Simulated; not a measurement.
Molecular dynamics, with input and output: GeH3Cl (part 1 of 4)

- system: GeH3Cl
- method: RKS PBE-D4/def2-SVP

It belongs to a series of runs on one base structure; here: dynamics from the highest image of the converged band. Figures and captions count atoms from 1; the log counts them from 0 in places.

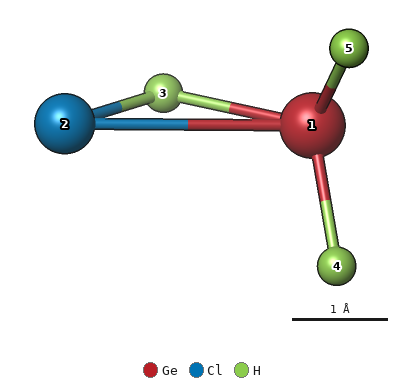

**Figure 1.** The structure as given in the input (ball-and-stick view, seen at a tilt; atoms are numbered from 1 in the order of the input). Sticks mark near contacts. Bond lengths as drawn: Cl–Ge 2.63 Å, Cl–H 1.53 Å and Ge–H 1.58 to 1.75 Å.

Key numbers

```tsv
quantity	value
outcome	finished
mean temperature over the second half	61 K
trajectory	200 steps, 100 fs
ensemble	nve
temperature in the input	100.0 K
time step	0.5 fs
potential energy (last step)	−69063.4746 eV
mean-field energy (last step)	−69063.3960 eV
largest force (length of the vector) (last step)	0.335 eV/Å
hardware	1 thread of Intel Xeon @ 2.50GHz (Skylake/Cascade Lake), 32 GiB of memory available, shared host
wall time	3.8 min
peak memory	0.13 GiB
```

Remarks

So short a trajectory is not equilibrated.

The input
```yaml
crystal:
  periodic: [false, false, false]
  atoms:
    - { symbol: Ge, position_ang: [0.183339, 0.0, -0.521933] }
    - { symbol: Cl, position_ang: [1.32855, 0.0, 1.848758] }
    - { symbol: H, position_ang: [1.696117, 0.0, 0.366734] }
    - { symbol: H, position_ang: [-0.788454, 1.218608, -0.269829] }
    - { symbol: H, position_ang: [-0.788454, -1.218608, -0.269829] }
basis:
  gaussian: { orbitals: def2-SVP }
hamiltonian:
  xc: pbe
  dispersion: d4
md:
  timestep: 0.5
  n_steps: 200
  ensemble: nve
  temperature: 100.0
  initial_velocities: maxwell_boltzmann
  seed: 11718
```

Command:
```bash
dft run input.yaml --threads 1 --pin off --max-ram 2048MiB --backend cpu --events-out ev --progress --plain --runs-dir out
```

The program's output
```
Engine: dft, x86_64-unknown-linux-gnu
Functional definition: PBE
  parameter kappa = 0.804
  parameter beta = 0.06672455060314922
  exchange = pbe_x(kappa = kappa, mu = beta*pi^2/3)
  correlation = pbe_c(beta = beta)
720 factors; their error is unknown
mean field evaluation 1: about -69062.7668 eV, gradient 2.0e1 eV
mean field evaluation 2: about -69062.8180 eV, gradient 2.2e1 eV
mean field evaluation 4: about -69063.4088 eV, gradient 2.7e0 eV
mean field evaluation 8: about -69063.4383 eV, gradient 2.1e-2 eV
mean field evaluation 16: about -69063.3909 eV, gradient 4.3e-5 eV
mean field -69063.39085118 eV, -2538.0328009331 hartree, gradient 4.3e-5 eV, S^2 0.000000; 0 other end points of the search recorded, 0 dependent functions left out
the calculation of the forces begins
reference -69063.39087963 eV, -2538.0328019788 hartree; 26, 26 occupied and 39, 39 virtual orbitals, 720 factors
md step     0: t =     0.00 fs  T =   100.0 K  F+E_penalty+E_count = -69063.46841350 eV  E_kin = 0.038778 eV  conserved = -69063.42963550 eV  (25 SCF iters)
these checks for a lower state are left out or cut short: starts, cluster_reference, orbital_swaps, neighbouring_geometries, increment
720 factors; their error is unknown
mean field -69063.39000280 eV, -2538.0327697557 hartree, gradient 7.4e-5 eV, S^2 0.000000; 0 other end points of the search recorded, 0 dependent functions left out
the calculation of the forces begins
reference -69063.39003128 eV, -2538.0327708023 hartree; 26, 26 occupied and 39, 39 virtual orbitals, 720 factors
md step     1: t =     0.50 fs  T =    98.2 K  F+E_penalty+E_count = -69063.46770226 eV  E_kin = 0.038071 eV  conserved = -69063.42963095 eV  (25 SCF iters)
[... from here on the SCF iterations and repeated set-up lines of each step are left out, up to the last step ...]
md step     2: t =     1.00 fs  T =    93.3 K  F+E_penalty+E_count = -69063.46580645 eV  E_kin = 0.036186 eV  conserved = -69063.42962095 eV  (25 SCF iters)
md step     3: t =     1.50 fs  T =    85.8 K  F+E_penalty+E_count = -69063.46288056 eV  E_kin = 0.033274 eV  conserved = -69063.42960651 eV  (25 SCF iters)
md step     4: t =     2.00 fs  T =    76.2 K  F+E_penalty+E_count = -69063.45915030 eV  E_kin = 0.029561 eV  conserved = -69063.42958891 eV  (25 SCF iters)
md step     5: t =     2.50 fs  T =    65.3 K  F+E_penalty+E_count = -69063.45489215 eV  E_kin = 0.025323 eV  conserved = -69063.42956963 eV  (25 SCF iters)
md step     6: t =     3.00 fs  T =    53.8 K  F+E_penalty+E_count = -69063.45041023 eV  E_kin = 0.020860 eV  conserved = -69063.42955014 eV  (25 SCF iters)
md step     7: t =     3.50 fs  T =    42.5 K  F+E_penalty+E_count = -69063.44601279 eV  E_kin = 0.016481 eV  conserved = -69063.42953184 eV  (25 SCF iters)
md step     8: t =     4.00 fs  T =    32.2 K  F+E_penalty+E_count = -69063.44199013 eV  E_kin = 0.012474 eV  conserved = -69063.42951588 eV  (23 SCF iters)
md step     9: t =     4.50 fs  T =    23.4 K  F+E_penalty+E_count = -69063.43859546 eV  E_kin = 0.009092 eV  conserved = -69063.42950327 eV  (23 SCF iters)
md step    10: t =     5.00 fs  T =    16.9 K  F+E_penalty+E_count = -69063.43602949 eV  E_kin = 0.006535 eV  conserved = -69063.42949464 eV  (22 SCF iters)
md step    11: t =     5.50 fs  T =    12.7 K  F+E_penalty+E_count = -69063.43442977 eV  E_kin = 0.004939 eV  conserved = -69063.42949040 eV  (18 SCF iters)
md step    12: t =     6.00 fs  T =    11.3 K  F+E_penalty+E_count = -69063.43386450 eV  E_kin = 0.004374 eV  conserved = -69063.42949056 eV  (18 SCF iters)
md step    13: t =     6.50 fs  T =    12.5 K  F+E_penalty+E_count = -69063.43433140 eV  E_kin = 0.004836 eV  conserved = -69063.42949496 eV  (19 SCF iters)
md step    14: t =     7.00 fs  T =    16.1 K  F+E_penalty+E_count = -69063.43576065 eV  E_kin = 0.006257 eV  conserved = -69063.42950315 eV  (19 SCF iters)
md step    15: t =     7.50 fs  T =    21.9 K  F+E_penalty+E_count = -69063.43802208 eV  E_kin = 0.008508 eV  conserved = -69063.42951450 eV  (22 SCF iters)
md step    16: t =     8.00 fs  T =    29.4 K  F+E_penalty+E_count = -69063.44093553 eV  E_kin = 0.011407 eV  conserved = -69063.42952818 eV  (22 SCF iters)
md step    17: t =     8.50 fs  T =    38.0 K  F+E_penalty+E_count = -69063.44428399 eV  E_kin = 0.014741 eV  conserved = -69063.42954328 eV  (26 SCF iters)
md step    18: t =     9.00 fs  T =    47.1 K  F+E_penalty+E_count = -69063.44782840 eV  E_kin = 0.018270 eV  conserved = -69063.42955883 eV  (25 SCF iters)
md step    19: t =     9.50 fs  T =    56.1 K  F+E_penalty+E_count = -69063.45132336 eV  E_kin = 0.021750 eV  conserved = -69063.42957383 eV  (25 SCF iters)
md step    20: t =    10.00 fs  T =    64.3 K  F+E_penalty+E_count = -69063.45453279 eV  E_kin = 0.024945 eV  conserved = -69063.42958739 eV  (25 SCF iters)
md step    21: t =    10.50 fs  T =    71.3 K  F+E_penalty+E_count = -69063.45724451 eV  E_kin = 0.027646 eV  conserved = -69063.42959868 eV  (24 SCF iters)
md step    22: t =    11.00 fs  T =    76.5 K  F+E_penalty+E_count = -69063.45928305 eV  E_kin = 0.029676 eV  conserved = -69063.42960706 eV  (25 SCF iters)
md step    23: t =    11.50 fs  T =    79.7 K  F+E_penalty+E_count = -69063.46051977 eV  E_kin = 0.030908 eV  conserved = -69063.42961206 eV  (25 SCF iters)
md step    24: t =    12.00 fs  T =    80.6 K  F+E_penalty+E_count = -69063.46088006 eV  E_kin = 0.031267 eV  conserved = -69063.42961343 eV  (25 SCF iters)
md step    25: t =    12.50 fs  T =    79.3 K  F+E_penalty+E_count = -69063.46034718 eV  E_kin = 0.030736 eV  conserved = -69063.42961112 eV  (25 SCF iters)
md step    26: t =    13.00 fs  T =    75.7 K  F+E_penalty+E_count = -69063.45896282 eV  E_kin = 0.029357 eV  conserved = -69063.42960533 eV  (25 SCF iters)
md step    27: t =    13.50 fs  T =    70.2 K  F+E_penalty+E_count = -69063.45682422 eV  E_kin = 0.027228 eV  conserved = -69063.42959633 eV  (25 SCF iters)
md step    28: t =    14.00 fs  T =    63.2 K  F+E_penalty+E_count = -69063.45407867 eV  E_kin = 0.024494 eV  conserved = -69063.42958469 eV  (25 SCF iters)
md step    29: t =    14.50 fs  T =    55.0 K  F+E_penalty+E_count = -69063.45091473 eV  E_kin = 0.021344 eV  conserved = -69063.42957110 eV  (25 SCF iters)
md step    30: t =    15.00 fs  T =    46.4 K  F+E_penalty+E_count = -69063.44755108 eV  E_kin = 0.017995 eV  conserved = -69063.42955627 eV  (25 SCF iters)
md step    31: t =    15.50 fs  T =    37.9 K  F+E_penalty+E_count = -69063.44422362 eV  E_kin = 0.014682 eV  conserved = -69063.42954142 eV  (25 SCF iters)
md step    32: t =    16.00 fs  T =    30.0 K  F+E_penalty+E_count = -69063.44116957 eV  E_kin = 0.011642 eV  conserved = -69063.42952743 eV  (25 SCF iters)
md step    33: t =    16.50 fs  T =    23.5 K  F+E_penalty+E_count = -69063.43861200 eV  E_kin = 0.009097 eV  conserved = -69063.42951536 eV  (25 SCF iters)
md step    34: t =    17.00 fs  T =    18.7 K  F+E_penalty+E_count = -69063.43674336 eV  E_kin = 0.007237 eV  conserved = -69063.42950608 eV  (21 SCF iters)
md step    35: t =    17.50 fs  T =    16.0 K  F+E_penalty+E_count = -69063.43571090 eV  E_kin = 0.006210 eV  conserved = -69063.42950043 eV  (18 SCF iters)
md step    36: t =    18.00 fs  T =    15.7 K  F+E_penalty+E_count = -69063.43560410 eV  E_kin = 0.006105 eV  conserved = -69063.42949897 eV  (19 SCF iters)
md step    37: t =    18.50 fs  T =    17.9 K  F+E_penalty+E_count = -69063.43644609 eV  E_kin = 0.006944 eV  conserved = -69063.42950191 eV  (19 SCF iters)
md step    38: t =    19.00 fs  T =    22.4 K  F+E_penalty+E_count = -69063.43818984 eV  E_kin = 0.008681 eV  conserved = -69063.42950916 eV  (22 SCF iters)
md step    39: t =    19.50 fs  T =    28.9 K  F+E_penalty+E_count = -69063.44071995 eV  E_kin = 0.011200 eV  conserved = -69063.42952037 eV  (22 SCF iters)
md step    40: t =    20.00 fs  T =    36.9 K  F+E_penalty+E_count = -69063.44385933 eV  E_kin = 0.014325 eV  conserved = -69063.42953444 eV  (25 SCF iters)
md step    41: t =    20.50 fs  T =    46.0 K  F+E_penalty+E_count = -69063.44738277 eV  E_kin = 0.017832 eV  conserved = -69063.42955057 eV  (25 SCF iters)
md step    42: t =    21.00 fs  T =    55.4 K  F+E_penalty+E_count = -69063.45103266 eV  E_kin = 0.021465 eV  conserved = -69063.42956747 eV  (25 SCF iters)
md step    43: t =    21.50 fs  T =    64.4 K  F+E_penalty+E_count = -69063.45453906 eV  E_kin = 0.024955 eV  conserved = -69063.42958393 eV  (25 SCF iters)
md step    44: t =    22.00 fs  T =    72.3 K  F+E_penalty+E_count = -69063.45763968 eV  E_kin = 0.028041 eV  conserved = -69063.42959848 eV  (25 SCF iters)
md step    45: t =    22.50 fs  T =    78.6 K  F+E_penalty+E_count = -69063.46010047 eV  E_kin = 0.030490 eV  conserved = -69063.42961012 eV  (25 SCF iters)
md step    46: t =    23.00 fs  T =    82.8 K  F+E_penalty+E_count = -69063.46173266 eV  E_kin = 0.032115 eV  conserved = -69063.42961803 eV  (25 SCF iters)
md step    47: t =    23.50 fs  T =    84.5 K  F+E_penalty+E_count = -69063.46240651 eV  E_kin = 0.032785 eV  conserved = -69063.42962160 eV  (25 SCF iters)
md step    48: t =    24.00 fs  T =    83.7 K  F+E_penalty+E_count = -69063.46206063 eV  E_kin = 0.032440 eV  conserved = -69063.42962049 eV  (25 SCF iters)
md step    49: t =    24.50 fs  T =    80.2 K  F+E_penalty+E_count = -69063.46070652 eV  E_kin = 0.031092 eV  conserved = -69063.42961498 eV  (25 SCF iters)
md step    50: t =    25.00 fs  T =    74.3 K  F+E_penalty+E_count = -69063.45842731 eV  E_kin = 0.028822 eV  conserved = -69063.42960533 eV  (25 SCF iters)
md step    51: t =    25.50 fs  T =    66.5 K  F+E_penalty+E_count = -69063.45537283 eV  E_kin = 0.025781 eV  conserved = -69063.42959213 eV  (25 SCF iters)
md step    52: t =    26.00 fs  T =    57.2 K  F+E_penalty+E_count = -69063.45175000 eV  E_kin = 0.022174 eV  conserved = -69063.42957623 eV  (25 SCF iters)
md step    53: t =    26.50 fs  T =    47.1 K  F+E_penalty+E_count = -69063.44780966 eV  E_kin = 0.018251 eV  conserved = -69063.42955864 eV  (25 SCF iters)
md step    54: t =    27.00 fs  T =    36.9 K  F+E_penalty+E_count = -69063.44383044 eV  E_kin = 0.014290 eV  conserved = -69063.42954049 eV  (25 SCF iters)
md step    55: t =    27.50 fs  T =    27.3 K  F+E_penalty+E_count = -69063.44010033 eV  E_kin = 0.010577 eV  conserved = -69063.42952303 eV  (25 SCF iters)
md step    56: t =    28.00 fs  T =    19.1 K  F+E_penalty+E_count = -69063.43689678 eV  E_kin = 0.007389 eV  conserved = -69063.42950751 eV  (22 SCF iters)
md step    57: t =    28.50 fs  T =    12.8 K  F+E_penalty+E_count = -69063.43446665 eV  E_kin = 0.004972 eV  conserved = -69063.42949512 eV  (21 SCF iters)
md step    58: t =    29.00 fs  T =     9.1 K  F+E_penalty+E_count = -69063.43300704 eV  E_kin = 0.003520 eV  conserved = -69063.42948689 eV  (19 SCF iters)
md step    59: t =    29.50 fs  T =     8.2 K  F+E_penalty+E_count = -69063.43264897 eV  E_kin = 0.003165 eV  conserved = -69063.42948357 eV  (18 SCF iters)
md step    60: t =    30.00 fs  T =    10.2 K  F+E_penalty+E_count = -69063.43344519 eV  E_kin = 0.003960 eV  conserved = -69063.42948558 eV  (18 SCF iters)
md step    61: t =    30.50 fs  T =    15.1 K  F+E_penalty+E_count = -69063.43536362 eV  E_kin = 0.005871 eV  conserved = -69063.42949286 eV  (19 SCF iters)
md step    62: t =    31.00 fs  T =    22.6 K  F+E_penalty+E_count = -69063.43828767 eV  E_kin = 0.008783 eV  conserved = -69063.42950508 eV  (22 SCF iters)
md step    63: t =    31.50 fs  T =    32.2 K  F+E_penalty+E_count = -69063.44202303 eV  E_kin = 0.012502 eV  conserved = -69063.42952134 eV  (21 SCF iters)
md step    64: t =    32.00 fs  T =    43.2 K  F+E_penalty+E_count = -69063.44631153 eV  E_kin = 0.016771 eV  conserved = -69063.42954045 eV  (24 SCF iters)
md step    65: t =    32.50 fs  T =    54.9 K  F+E_penalty+E_count = -69063.45085019 eV  E_kin = 0.021289 eV  conserved = -69063.42956096 eV  (25 SCF iters)
md step    66: t =    33.00 fs  T =    66.4 K  F+E_penalty+E_count = -69063.45531429 eV  E_kin = 0.025733 eV  conserved = -69063.42958132 eV  (25 SCF iters)
md step    67: t =    33.50 fs  T =    76.8 K  F+E_penalty+E_count = -69063.45938220 eV  E_kin = 0.029782 eV  conserved = -69063.42959998 eV  (25 SCF iters)
md step    68: t =    34.00 fs  T =    85.5 K  F+E_penalty+E_count = -69063.46276021 eV  E_kin = 0.033145 eV  conserved = -69063.42961550 eV  (25 SCF iters)
md step    69: t =    34.50 fs  T =    91.7 K  F+E_penalty+E_count = -69063.46520505 eV  E_kin = 0.035578 eV  conserved = -69063.42962671 eV  (25 SCF iters)
md step    70: t =    35.00 fs  T =    95.2 K  F+E_penalty+E_count = -69063.46654266 eV  E_kin = 0.036910 eV  conserved = -69063.42963276 eV  (25 SCF iters)
md step    71: t =    35.50 fs  T =    95.5 K  F+E_penalty+E_count = -69063.46668152 eV  E_kin = 0.037048 eV  conserved = -69063.42963319 eV  (25 SCF iters)
md step    72: t =    36.00 fs  T =    92.8 K  F+E_penalty+E_count = -69063.46561957 eV  E_kin = 0.035992 eV  conserved = -69063.42962785 eV  (25 SCF iters)
md step    73: t =    36.50 fs  T =    87.2 K  F+E_penalty+E_count = -69063.46344501 eV  E_kin = 0.033828 eV  conserved = -69063.42961737 eV  (25 SCF iters)
md step    74: t =    37.00 fs  T =    79.2 K  F+E_penalty+E_count = -69063.46032889 eV  E_kin = 0.030726 eV  conserved = -69063.42960245 eV  (25 SCF iters)
md step    75: t =    37.50 fs  T =    69.4 K  F+E_penalty+E_count = -69063.45651224 eV  E_kin = 0.026928 eV  conserved = -69063.42958412 eV  (25 SCF iters)
md step    76: t =    38.00 fs  T =    58.6 K  F+E_penalty+E_count = -69063.45228799 eV  E_kin = 0.022724 eV  conserved = -69063.42956421 eV  (25 SCF iters)
md step    77: t =    38.50 fs  T =    47.5 K  F+E_penalty+E_count = -69063.44797662 eV  E_kin = 0.018433 eV  conserved = -69063.42954396 eV  (25 SCF iters)
md step    78: t =    39.00 fs  T =    37.1 K  F+E_penalty+E_count = -69063.44390198 eV  E_kin = 0.014377 eV  conserved = -69063.42952510 eV  (25 SCF iters)
md step    79: t =    39.50 fs  T =    28.0 K  F+E_penalty+E_count = -69063.44036497 eV  E_kin = 0.010856 eV  conserved = -69063.42950921 eV  (26 SCF iters)
md step    80: t =    40.00 fs  T =    20.9 K  F+E_penalty+E_count = -69063.43761950 eV  E_kin = 0.008122 eV  conserved = -69063.42949744 eV  (22 SCF iters)
md step    81: t =    40.50 fs  T =    16.4 K  F+E_penalty+E_count = -69063.43585312 eV  E_kin = 0.006362 eV  conserved = -69063.42949073 eV  (19 SCF iters)
md step    82: t =    41.00 fs  T =    14.7 K  F+E_penalty+E_count = -69063.43517306 eV  E_kin = 0.005684 eV  conserved = -69063.42948948 eV  (19 SCF iters)
md step    83: t =    41.50 fs  T =    15.7 K  F+E_penalty+E_count = -69063.43559991 eV  E_kin = 0.006106 eV  conserved = -69063.42949359 eV  (18 SCF iters)
md step    84: t =    42.00 fs  T =    19.5 K  F+E_penalty+E_count = -69063.43706911 eV  E_kin = 0.007567 eV  conserved = -69063.42950250 eV  (19 SCF iters)
md step    85: t =    42.50 fs  T =    25.6 K  F+E_penalty+E_count = -69063.43943994 eV  E_kin = 0.009925 eV  conserved = -69063.42951522 eV  (24 SCF iters)
md step    86: t =    43.00 fs  T =    33.5 K  F+E_penalty+E_count = -69063.44251063 eV  E_kin = 0.012980 eV  conserved = -69063.42953047 eV  (25 SCF iters)
md step    87: t =    43.50 fs  T =    42.5 K  F+E_penalty+E_count = -69063.44603785 eV  E_kin = 0.016491 eV  conserved = -69063.42954699 eV  (25 SCF iters)
md step    88: t =    44.00 fs  T =    52.1 K  F+E_penalty+E_count = -69063.44975782 eV  E_kin = 0.020194 eV  conserved = -69063.42956342 eV  (25 SCF iters)
md step    89: t =    44.50 fs  T =    61.4 K  F+E_penalty+E_count = -69063.45340737 eV  E_kin = 0.023829 eV  conserved = -69063.42957859 eV  (25 SCF iters)
md step    90: t =    45.00 fs  T =    70.0 K  F+E_penalty+E_count = -69063.45674261 eV  E_kin = 0.027151 eV  conserved = -69063.42959168 eV  (25 SCF iters)
md step    91: t =    45.50 fs  T =    77.2 K  F+E_penalty+E_count = -69063.45955330 eV  E_kin = 0.029952 eV  conserved = -69063.42960177 eV  (25 SCF iters)
md step    92: t =    46.00 fs  T =    82.7 K  F+E_penalty+E_count = -69063.46167449 eV  E_kin = 0.032066 eV  conserved = -69063.42960873 eV  (25 SCF iters)
md step    93: t =    46.50 fs  T =    86.1 K  F+E_penalty+E_count = -69063.46299189 eV  E_kin = 0.033380 eV  conserved = -69063.42961214 eV  (25 SCF iters)
md step    94: t =    47.00 fs  T =    87.2 K  F+E_penalty+E_count = -69063.46344547 eV  E_kin = 0.033833 eV  conserved = -69063.42961200 eV  (25 SCF iters)
md step    95: t =    47.50 fs  T =    86.2 K  F+E_penalty+E_count = -69063.46302932 eV  E_kin = 0.033421 eV  conserved = -69063.42960877 eV  (25 SCF iters)
md step    96: t =    48.00 fs  T =    83.0 K  F+E_penalty+E_count = -69063.46178832 eV  E_kin = 0.032186 eV  conserved = -69063.42960260 eV  (25 SCF iters)
md step    97: t =    48.50 fs  T =    77.9 K  F+E_penalty+E_count = -69063.45981431 eV  E_kin = 0.030220 eV  conserved = -69063.42959389 eV  (25 SCF iters)
md step    98: t =    49.00 fs  T =    71.3 K  F+E_penalty+E_count = -69063.45724000 eV  E_kin = 0.027657 eV  conserved = -69063.42958308 eV  (25 SCF iters)
md step    99: t =    49.50 fs  T =    63.6 K  F+E_penalty+E_count = -69063.45423178 eV  E_kin = 0.024661 eV  conserved = -69063.42957073 eV  (25 SCF iters)
md step   100: t =    50.00 fs  T =    55.2 K  F+E_penalty+E_count = -69063.45098147 eV  E_kin = 0.021424 eV  conserved = -69063.42955740 eV  (25 SCF iters)
md step   101: t =    50.50 fs  T =    46.8 K  F+E_penalty+E_count = -69063.44769694 eV  E_kin = 0.018153 eV  conserved = -69063.42954377 eV  (25 SCF iters)
md step   102: t =    51.00 fs  T =    38.8 K  F+E_penalty+E_count = -69063.44459174 eV  E_kin = 0.015061 eV  conserved = -69063.42953053 eV  (25 SCF iters)
md step   103: t =    51.50 fs  T =    31.9 K  F+E_penalty+E_count = -69063.44187364 eV  E_kin = 0.012355 eV  conserved = -69063.42951846 eV  (25 SCF iters)
md step   104: t =    52.00 fs  T =    26.4 K  F+E_penalty+E_count = -69063.43973210 eV  E_kin = 0.010224 eV  conserved = -69063.42950801 eV  (22 SCF iters)
md step   105: t =    52.50 fs  T =    22.8 K  F+E_penalty+E_count = -69063.43832690 eV  E_kin = 0.008826 eV  conserved = -69063.42950064 eV  (25 SCF iters)
```
